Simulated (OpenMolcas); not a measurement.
# C2H5ClSi (SMILES ClC1C[SiH2]1): a chain of runs

We compute the energy (HF/ANO-R0), then the energy (CASSCF(2,2)/ANO-R1), then an energy scan (CASPT2(2,2)/ANO-R1), then an energy scan (SC-NEVPT2(2,2)/ANO-R1), then an energy scan (MC-PDFT[tPBE](2,2)/ANO-R1) of C2H5ClSi. 

Program for the calculation: OpenMolcas 26.06.

**1. The molecule**

C2H5ClSi: 9 atoms, total charge 0, spin state singlet. SMILES: `ClC1C[SiH2]1`. The shape is that of a PBE0-D4/def2-TZVP optimisation.

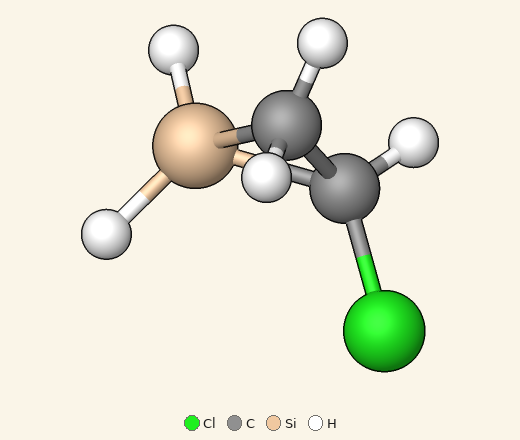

The structure, seen from a chosen angle (chlorine green, carbon grey, silicon light orange, hydrogen white).

**2. A single-point energy at HF/ANO-R0 (sfX2C) (run 1)**

input.xyz

```xyz
9

Cl    -0.610200    -0.416600    -2.254300
C     -0.442600     0.373500    -0.689900
C      0.930400     0.305100    -0.014300
Si    -0.417500    -0.575100     0.903900
H     -0.899600     1.356600    -0.714500
H      1.659300    -0.322300    -0.518200
H      1.345700     1.248900     0.324100
H     -0.452800    -2.048100     0.838700
H     -1.023900     0.031800     2.107300
```

step1.input

```
* C2H5ClSi Hartree-Fock

&GATEWAY
 Coord = input.xyz
 Basis = ANO-R0
 Group = NoSym

&SEWARD

&SCF
 PrOrbitals = 0

&LOCALISATION
 Occupied
 Freeze
 Pipek-Mezey

&LOCALISATION
 FileOrb = $Project.LocOrb
 Virtual
 Pipek-Mezey
```

The run is started by

```console
export MOLCAS_MEM=1860
pymolcas step1.input > step1.log
```

Log, shortened:

```text
--- Start Module: gateway ---
[...]
--- Stop Module: gateway /rc=_RC_ALL_IS_WELL_ ---
[...]
      Basis functions           33
[...]
       Convergence after  10 Iterations
[...]
::    Total SCF energy                               -828.4910764514
[...]
      Total spin, S                                     0.0000000000
[...]
      Total electronic charge=   48.000000
      Total            charge=   -0.000000
[...]
      Dipole Moment (debye):
      Origin of the operator (angstrom)=   -0.2884   -0.2418   -0.6516
                   X=  4.7067E-01               Y=  1.0430E+00               Z=  2.0037E-01           Total=  1.1617E+00
      Quadrupole Moment (debye*angstrom):
[...]
--- Start Module: localisation ---
[...]
--- Stop Module: localisation /rc=_RC_ALL_IS_WELL_ ---
--- Start Module: localisation ---
[...]
--- Stop Module: localisation /rc=_RC_ALL_IS_WELL_ ---
[...]
```

Run time: 5.4 s. Hardware: 1 thread of AMD EPYC 7R43 (Zen 3), shared host; peak memory 0.38 GiB.

**3. The energy at CASSCF(2,2)/ANO-R1 (sfX2C, RICD fitting) (run 2)**

input.xyz is that of step 2.

step2.input

```
&GATEWAY
Coord=input.xyz
Basis=ANO-R0
Group=NoSym
&SEWARD
&RASSCF
FileOrb=$CurrDir/step1.LocOrb
Alter=2
1 15 24
1 25 29
Spin=1
Nactel=2 0 0
Inactive=23
Ras2=2
OrbListing=Nothing
>>> COPY $Project.RunFile RUNFIL1
>>> COPY $Project.RasOrb INPORB
&GATEWAY
Coord=input.xyz
Basis=ANO-R1
Group=NoSym
RICD
&SEWARD
>>> COPY $Project.RunFile RUNFIL2
&EXPBAS
&RASSCF
FileOrb=$Project.ExpOrb
Spin=1
Nactel=2 0 0
Inactive=23
Ras2=2
OrbListing=Nothing
OrbAppear=Compact
```

The run is started by

```console
export MOLCAS_MEM=1860
pymolcas step2.input > step2.log
```

Log, shortened:

```text
--- Start Module: gateway ---
[...]
      Basis functions           33
[...]
      Number of active orbitals                  2
[...]
      Spin quantum number                      0.0
[...]
      Active orbitals                            2
[...]
      Number of CSFs                             3
[...]
      Number of root(s) required                 1
[...]
      Convergence after 17 iterations
[...]
      printout of CI-coefficients larger than  0.05 for root  1
      energy=    -828.501511
      conf/sym  11     Coeff  Weight
             1  20   0.99590 0.99182
             3  02  -0.09042 0.00818
      Natural orbitals and occupation numbers for root  1
      sym 1:   1.983650   0.016350
      ************************************************************************************************************************
      *                                                    Final results                                                     *
[...]
::    RASSCF root number  1 Total energy:   -828.50151123
[...]
      Basis functions           89
[...]
      Convergence after 13 iterations
[...]
::    RASSCF root number  1 Total energy:   -829.13018510
[...]
      Total electronic charge=   48.000000
      Total            charge=   -0.000000
[...]
```

Run time: 16 s. Hardware: 1 thread of AMD EPYC 7R43 (Zen 3), shared host; peak memory 0.38 GiB.

**4. The energy along one coordinate at CASPT2(2,2)/ANO-R1 (sfX2C, RICD fitting, ipea shift 0.25 Eh, pt2 variant SS) (run 3)**

step3.input

```
>>> COPY $CurrDir/step2.RasOrb $Project.RasOrb
>>> ForEach K in (1, 2, 3, 4, 5, 6, 7, 8, 9)

&GATEWAY
  Coord = $CurrDir/point$K.xyz
  Basis = ANO-R1
  Group = NoSym
  RICD

&SEWARD

&RASSCF
  FileOrb = $Project.RasOrb
  Spin = 1
  Nactel = 2 0 0
  Inactive = 23
  Ras2 = 2
  OrbListing = Nothing
  OrbAppear = Compact

&CASPT2
  Imaginary = 0.2
  Frozen = 12
>>> EndDo
```

The run is started by

```console
export MOLCAS_MEM=1860
pymolcas step3.input > step3.log
```

Log:

```text
--- Start Module: gateway ---

                                              &GATEWAY

                       available to each process: 1.9 GB of memory, 1 thread

++    Symmetry information:
      ---------------------

                    Character Table for C1

                             E
                    a        1  x, y, xy, Rz, z, xz, Ry, yz, Rx, I
--

++    Basis set information:
      ----------------------

      Basis set label: CL.ANO-R...4S3P1D.

      Electronic valence basis set:
      ------------------
      Associated Effective Charge  17.000000 au
      Associated Actual Charge     17.000000 au
      Nuclear Model: Finite nucleus - Gaussian distribution
        Gaussian exponent, Xi/bohr**(-2):  3.84638E+08

      Shell  nPrim  nBasis  Cartesian Spherical Contaminant
         s      17       4        X
         p      11       3        X
         d       7       1                 X

      Basis set label: C.ANO-R...3S2P1D.

      Electronic valence basis set:
      ------------------
      Associated Effective Charge   6.000000 au
      Associated Actual Charge      6.000000 au
      Nuclear Model: Finite nucleus - Gaussian distribution
        Gaussian exponent, Xi/bohr**(-2):  6.80775E+08

      Shell  nPrim  nBasis  Cartesian Spherical Contaminant
         s      12       3        X
         p       7       2        X
         d       3       1                 X

      Basis set label: SI.ANO-R...4S3P1D.

      Electronic valence basis set:
      ------------------
      Associated Effective Charge  14.000000 au
      Associated Actual Charge     14.000000 au
      Nuclear Model: Finite nucleus - Gaussian distribution
        Gaussian exponent, Xi/bohr**(-2):  4.34677E+08

      Shell  nPrim  nBasis  Cartesian Spherical Contaminant
         s      16       4        X
         p      11       3        X
         d       7       1                 X

      Basis set label: H.ANO-R...2S1P.

      Electronic valence basis set:
      ------------------
      Associated Effective Charge   1.000000 au
      Associated Actual Charge      1.000000 au
      Nuclear Model: Finite nucleus - Gaussian distribution
        Gaussian exponent, Xi/bohr**(-2):  2.12482E+09

      Shell  nPrim  nBasis  Cartesian Spherical Contaminant
         s       7       2        X
         p       4       1        X
--

++    Molecular structure info:
      -------------------------

                    ************************************************
                    **** Cartesian Coordinates / bohr, angstrom ****
                    ************************************************

     Center  Label                x              y              z                     x              y              z
        1      CL1             -1.239445      -0.601538      -4.264656             -0.655886      -0.318320      -2.256759
        2      C2              -0.922727       0.891535      -1.308369             -0.488286       0.471780      -0.692359
        3      C3               1.671867       0.762278      -0.031670              0.884714       0.403380      -0.016759
[... 5 lines of this table left out ...]
        9      H9              -2.021225       0.245816       3.977573             -1.069586       0.130080       2.104841

                    ***************************************
                    *    InterNuclear Distances / bohr    *
                    ***************************************

               1 CL1           2 C2            3 C3            4 SI4           5 H5            6 H6
    1 CL1      0.000000
    2 C2       3.327043        0.000000
    3 C3       5.315440        2.894579        0.000000
    4 SI4      5.986730        3.505261        3.502207        0.000000
[... 4 lines of this table left out ...]
    9 H9       8.322472        5.437355        5.475371        2.792847        5.818985        7.125596

               7 H7            8 H8            9 H9
    7 H7       0.000000
    8 H8       7.163439        0.000000
    9 H9       6.057785        4.728654        0.000000

                    *******************************************
                    *    InterNuclear Distances / angstrom    *
                    *******************************************

               1 CL1           2 C2            3 C3            4 SI4           5 H5            6 H6
    1 CL1      0.000000
    2 C2       1.760595        0.000000
    3 C3       2.812810        1.531745        0.000000
    4 SI4      3.168041        1.854904        1.853288        0.000000
[... 4 lines of this table left out ...]
    9 H9       4.404062        2.877325        2.897442        1.477911        3.079274        3.770703

               7 H7            8 H8            9 H9
    7 H7       0.000000
    8 H8       3.790729        0.000000
    9 H9       3.205642        2.502296        0.000000

                    **************************************
                    *    Valence Bond Angles / degree    *
                    **************************************
                          Atom centers                 Phi
                      3 C3       2 C2       5 H5       115.36
                      2 C2       3 C3       6 H6       115.02
                      2 C2       3 C3       7 H7       116.21
                      6 H6       3 C3       7 H7       112.98
                      8 H8       4 SI4      9 H9       115.87

[... 145 lines left out ...]
      Convergence after 10 iterations
[... 12 lines left out ...]
      conf/sym  11     Coeff  Weight
[... 14 lines left out ...]
      RASSCF energy for state  1                   -829.11920097
[... 42 lines left out ...]
      Dipole Moment (debye):
[... 113 lines left out ...]
      Imaginary shift                            0.20
[... 51 lines left out ...]
      Total energy:            -829.6275296947
[... 297 lines left out ...]
                                         RASSCF iterations: Energy and convergence statistics
[... 21 lines left out ...]
      energy=    -829.130180
[... 11 lines left out ...]
++    Final optimization conditions:
[... 17 lines left out ...]
      Von Neumann Entropy (Root   1) =  0.06932
[... 100 lines left out ...]
 ###    WARNING: User changed nr of frozen orbitals.                         ###
[... 89 lines left out ...]
      Reference energy:        -829.1301796865
[... 232 lines left out ...]
      Nuclear repulsion energy =  201.46272449
[... 89 lines left out ...]
      printout of CI-coefficients larger than  0.05 for root  1
[... 9 lines left out ...]
      *                                                    Final results                                                     *
[... 19 lines left out ...]
::    RASSCF root number  1 Total energy:   -829.12533885
[... 89 lines left out ...]
      Spin density orbitals for root   1 are written to the SPDORB.1 file
[... 99 lines left out ...]
  FINAL CASPT2 RESULT:
[... 25 lines left out ...]
::    CASPT2 Root  1     Total energy:   -829.63270350
[... 295 lines left out ...]
      Note: transformation to natural orbitals
[... 8 lines left out ...]
      Natural orbitals and occupation numbers for root  1
[... 20 lines left out ...]
      Final state energy(ies):
[... 91 lines left out ...]
      Natural orbitals for root   1 are written to the RASORB.1 file
[... 72 lines left out ...]
 Compute H0 matrices for state    1
[... 35 lines left out ...]
      Reference weight:           0.83239
[... 305 lines left out ...]
      Convergence after 12 iterations
[... 12 lines left out ...]
      conf/sym  11     Coeff  Weight
[... 14 lines left out ...]
      RASSCF energy for state  1                   -829.06972979
[... 42 lines left out ...]
      Dipole Moment (debye):
[... 113 lines left out ...]
      Imaginary shift                            0.20
[... 50 lines left out ...]
      Total energy:            -829.5755150189
[... 289 lines left out ...]
                                         RASSCF iterations: Energy and convergence statistics
[... 21 lines left out ...]
      energy=    -829.031442
[... 11 lines left out ...]
++    Final optimization conditions:
[... 17 lines left out ...]
      Von Neumann Entropy (Root   1) =  0.38159
[... 100 lines left out ...]
 ###    WARNING: User changed nr of frozen orbitals.                         ###
[... 88 lines left out ...]
      Reference energy:        -829.0314418177
[... 224 lines left out ...]
      Nuclear repulsion energy =  198.21622751
[... 89 lines left out ...]
      printout of CI-coefficients larger than  0.05 for root  1
[... 9 lines left out ...]
      *                                                    Final results                                                     *
[... 19 lines left out ...]
::    RASSCF root number  1 Total energy:   -829.00022354
[... 89 lines left out ...]
      Spin density orbitals for root   1 are written to the SPDORB.1 file
[... 97 lines left out ...]
  FINAL CASPT2 RESULT:
[... 25 lines left out ...]
::    CASPT2 Root  1     Total energy:   -829.50410564
[... 287 lines left out ...]
      Note: transformation to natural orbitals
[... 8 lines left out ...]
      Natural orbitals and occupation numbers for root  1
[... 20 lines left out ...]
      Final state energy(ies):
[... 91 lines left out ...]
      Natural orbitals for root   1 are written to the RASORB.1 file
[... 72 lines left out ...]
 Compute H0 matrices for state    1
[... 33 lines left out ...]
      Reference weight:           0.82978
[... 297 lines left out ...]
      Convergence after 12 iterations
[... 12 lines left out ...]
      conf/sym  11     Coeff  Weight
[... 14 lines left out ...]
      RASSCF energy for state  1                   -828.97159105
[... 42 lines left out ...]
      Dipole Moment (debye):
[... 26 lines left out ...]
      Total       -0.0616  -0.2165  -0.7100   0.5911  -0.0125   0.2518   0.2640  -0.0522  -0.0541
--

      Natural Bond Order analysis for root number:  1

++    Natural Bond Order analysis
      ---------------------------
      Based on LoProp computed density
      -------------------------------------------------------------------------------------
      Atom A       Atom B       Bond Order | Atom A       Atom B       Bond Order
        SI4          H8             0.799  |   SI4          H9             0.800
      -------------------------------------------------------------------------------------
      NBO located      3.198 electrons involved in    2 bonds.
      NBO located      0.982 non-bonded electrons on atom CL1
      NBO located      0.999 non-bonded electrons on atom CL1
      NBO located      1.000 non-bonded electrons on atom CL1
      NBO located      1.000 non-bonded electrons on atom CL1
      NBO located      1.000 non-bonded electrons on atom CL1
      NBO located      1.000 non-bonded electrons on atom CL1
      NBO located      0.998 non-bonded electrons on atom C2
      NBO located      0.997 non-bonded electrons on atom C3
      NBO located      0.982 non-bonded electrons on atom SI4
      NBO located      0.992 non-bonded electrons on atom SI4
      NBO located      1.000 non-bonded electrons on atom SI4
      NBO located      1.000 non-bonded electrons on atom SI4
      NBO located      0.999 non-bonded electrons on atom SI4
      The remaining   10.482 electrons are to be considered as diffuse
--

--

      Average orbitals are written to the RASORB file
      Natural orbitals for root   1 are written to the RASORB.1 file
      Spin density orbitals for root   1 are written to the SPDORB.1 file

--- Stop Module: rasscf /rc=_RC_ALL_IS_WELL_ ---
--- Module rasscf spent 4 seconds ---

--- Start Module: caspt2 ---

                                              &CASPT2

                       available to each process: 1.9 GB of memory, 1 thread

 ###############################################################################
 ###    WARNING: User changed nr of frozen orbitals.                         ###
 ###############################################################################

++    Wave function specifications:
      -----------------------------

      Number of closed shell electrons          22
      Number of electrons in active shells       2
      Max number of holes in RAS1 space          0
      Max number of electrons in RAS3 space      0
      Number of inactive orbitals               11
      Number of active orbitals                  2
      Number of secondary orbitals              64
      Spin quantum number                      0.0
      State symmetry                             1
      Number of CSFs                             3
      Number of CASSCF root(s) available         1
      CASPT2 state passed to geometry opt.       1
      A file JOBMIX will be created
      This is a CASSCF or RASSCF reference function
--

++    Orbital specifications:
      -----------------------

      Symmetry species                           1
                                                 a
      Frozen orbitals                           12
      Inactive orbitals                         11
      Active orbitals                            2
      Secondary orbitals                        64
      Deleted orbitals                           0
      Number of basis functions                 89
--

++    CASPT2 specifications:
      ----------------------

      Type of calculation                        SS-CASPT2
      Fock operator                              state-specific
      IPEA shift                                 0.25
      Real shift                                 0.00
      Imaginary shift                            0.20
      The input orbitals will be transformed to quasi-canonical
--

--------------------------------------------------------------------------------
 Estimated memory requirements:
  POLY3 :                   250070
  RHS:                      548276
  SIGMA :                   524560
  PRPCTL:                        0
 Available workspace:    232485612

++ CASPT2 computation for group   1

********************************************************************************
 Multi-State initialization phase begins for group   1
--------------------------------------------------------------------------------
********************************************************************************
 Compute H0 matrices for state    1
--------------------------------------------------------------------------------
--------------------------------------------------------------------------------
 H0 matrices have been computed.

********************************************************************************
  CASPT2 EQUATION SOLUTION
--------------------------------------------------------------------------------

  Total nr of CASPT2 parameters:
   Before reduction:      368501
   After  reduction:      358872

 Variance of |WF0>:       1.3757033331

 The contributions to the second order correlation energy in atomic units.
-----------------------------------------------------------------------------------------------------------------------------
  IT.      VJTU        VJTI        ATVX        AIVX        VJAI        BVAT        BJAT        BJAI        TOTAL       RNORM
-----------------------------------------------------------------------------------------------------------------------------
   1     0.000000   -0.000069    0.000000   -0.007422   -0.018706   -0.000205   -0.040330   -0.429748   -0.496479    0.002280
   2     0.000000   -0.000072    0.000000   -0.007529   -0.018727   -0.000204   -0.040374   -0.429792   -0.496698    0.000350
   3     0.000000   -0.000072    0.000000   -0.007533   -0.018726   -0.000204   -0.040371   -0.429787   -0.496693    0.000041
   4     0.000000   -0.000072    0.000000   -0.007532   -0.018725   -0.000204   -0.040369   -0.429786   -0.496689    0.000005
-----------------------------------------------------------------------------------------------------------------------------

  FINAL CASPT2 RESULT:

      Reference energy:        -828.9715910485
      E2 (Non-variational):      -0.4966887215
      Shift correction:          -0.0038189147
      E2 (Variational):          -0.5005076362
      Total energy:            -829.4720986847
      Residual norm:              0.0000008804
      Reference weight:           0.83060

      Contributions to the CASPT2 correlation energy
      Active & Virtual Only:         -0.0002044283
      One Inactive Excited:          -0.0479015741
      Two Inactive Excited:          -0.4485827191

++ Denominators, etc.
--------------------------------------------------------------------------------------------------------------
 Report on small energy denominators, large coefficients, and large energy contributions.
CASE  SYMM ACTIVE-MIX  NON-ACTIVE INDICES          DENOMINATOR     RHS VALUE       COEFFICIENT     CONTRIBUTION
VJTU     1  Mu1.0001  In1.023                       0.28398458      0.00000015     -0.00177382     -0.00000000
--

   (Skipping property calculation,
    use PROP keyword to activate)
--

  Total CASPT2 energies:
::    CASPT2 Root  1     Total energy:   -829.47209868

  A NEW JOBIPH FILE NAMED 'JOBMIX' IS PREPARED.
********************************************************************************
--- Stop Module: caspt2 /rc=_RC_ALL_IS_WELL_ ---
--- Module caspt2 spent 1 second ---

>>> END FOREACH

.##################.
.# Happy landing! #.
.##################.

    Timing: Wall=96.76 User=86.06 System=9.12
```

Run time: 98 s. Hardware: 1 thread of AMD EPYC 7R43 (Zen 3), shared host; peak memory 0.087 GiB.

The scan, from its lowest point:

```tsv
H5–C2 (Å)	energy (kJ/mol)
0.976	27.6
1.084	0.0
1.193	14.0
1.356	71.0
1.572	164.1
1.843	267.1
2.169	351.6
2.603	409.0
3.253	435.7
```

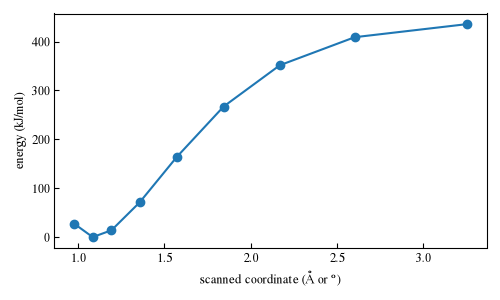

Energy along the scan.

[end of part 1 of 3]
